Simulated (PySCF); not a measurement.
**C3H3F3 (SMILES C=CC(F)(F)F): density, localisation and related maps**

Input

```
{"job": {"kind": "uv", "xc": "PBE0", "basis": "def2-SVPD", "nstates": 4, "ntriplets": 0, "tda": true}, "charge": 0, "multiplicity": 1}
C     -1.388716     0.147070    -0.188121
C     -0.252709    -0.521328    -0.147914
C      1.062052     0.124911     0.166210
F      1.639354    -0.422083     1.251747
F      1.943800    -0.023277    -0.839510
F      0.971314     1.439243     0.403489
H     -1.430531     1.206252     0.005344
H     -2.317194    -0.345414    -0.417147
H     -0.173124    -1.581399    -0.334816
```

Command:

```sh
OMP_NUM_THREADS=1 python ens_run.py task.json out
```

Geometry: GFN2-xTB.

The calculation used PBE0/def2-SVPD, SCF density, gas phase in PySCF 2.14.0.

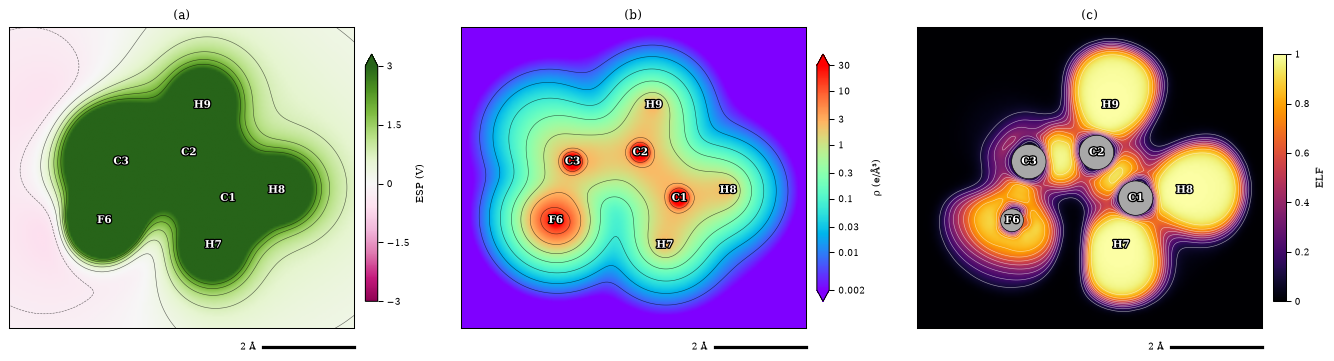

Figure 1. (a) electrostatic potential; (b) total electron density; (c) electron localisation function on the plane of atoms C1, C2 and H9. Grey discs cover the atomic cores in the ELF map.

Interpret the plot.

Answer. Atoms in the plane: C, F and H.
C–C (1.32 Å): ρ at the midpoint is about 2.3 e/Å³; the ELF peaks at about 0.95 between the atoms; a short, multiple covalent bond.
C–F (1.34 Å): ρ is about 2.4 e/Å³ halfway, with its minimum of 1.9 e/Å³ about 0.5 Å from C; the ELF peaks at about 0.85 between the atoms, as expected for a polar covalent bond.
C–H (1.08 Å): the density is about 2 e/Å³ at the midpoint; the ELF climbs to about 1 towards the hydrogen, as it does in any bond to H (an ordinary covalent bond to hydrogen).
C–C (1.50 Å): ρ at the midpoint is about 1.8 e/Å³; the ELF peaks at about 1 between the atoms: localised, covalent bonding.
The ELF also peaks beside F6, away from the bonds: lone-pair regions.
Outside the dense part of the molecule the potential is most negative (−0.6 V) near F6.

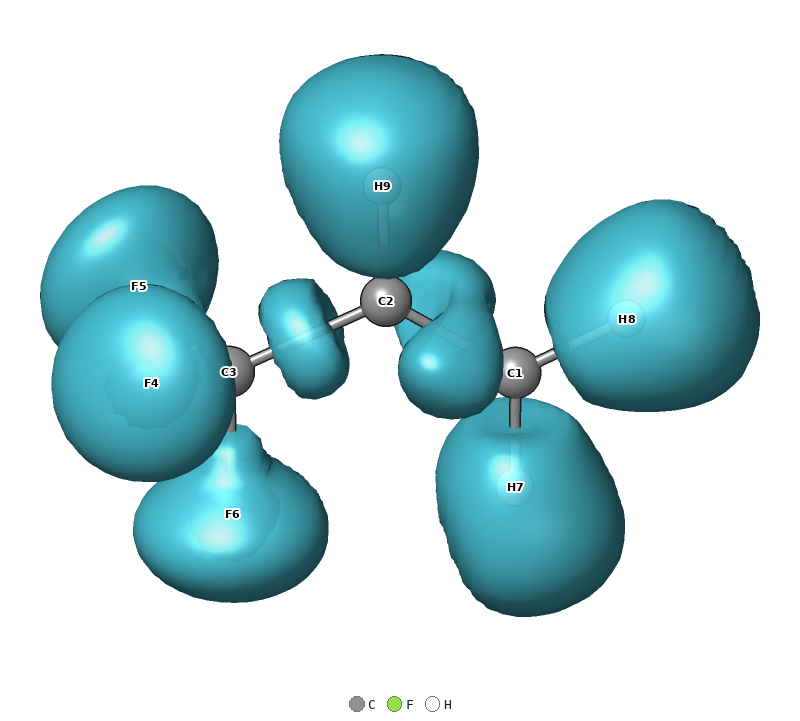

Figure 2. Isosurface of the electron localisation function at 0.75 (cyan), seen at a tilt. Only the valence region is drawn (cores and ρ < 0.01 e/Å³ removed).

Where are the electrons localised?

Answer. The surface consists of two regions between bonded C–C atoms (shared pairs), three regions around hydrogen nuclei and three regions on F in which the atom's valence shell and bonds are merged.

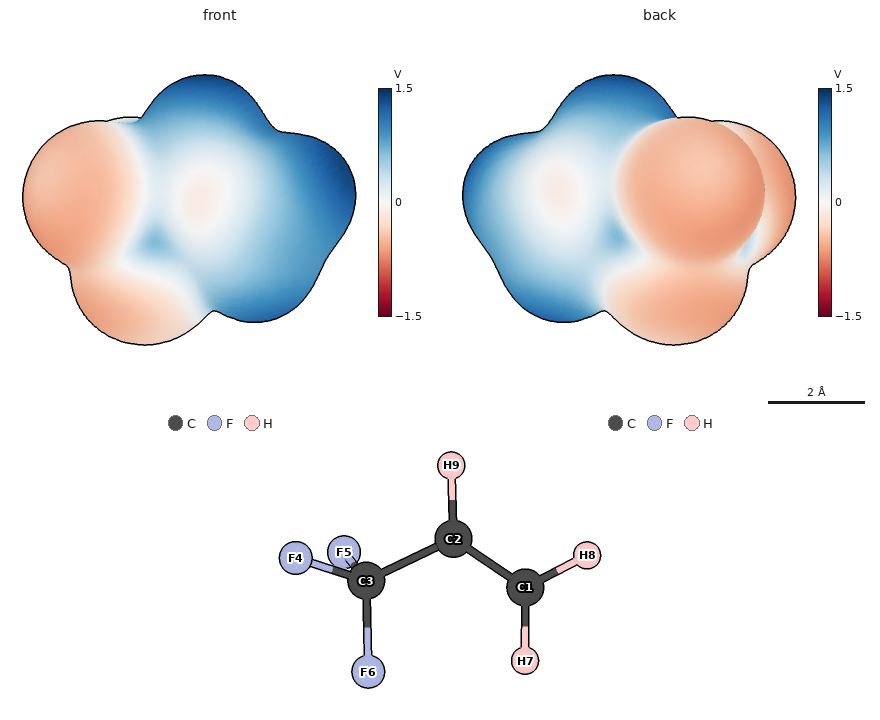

Figure 3. The molecular electrostatic potential painted on the density surface at 0.002 e/bohr³, seen from the front and from behind; red is negative and blue positive. The bare structure is drawn below in the same view.

Where is the surface potential most negative and most positive?

Answer. The most negative region (about −0.6 V) lies over F4 and F5, the most positive (about +1.4 V) over H8 and H9.

Run time: the PySCF run behind this (9 atoms in its input) needed 12 s of wall time on one thread of Arm Neoverse V1, with a peak memory of 0.63 GiB. The host was shared, so the time is rough.
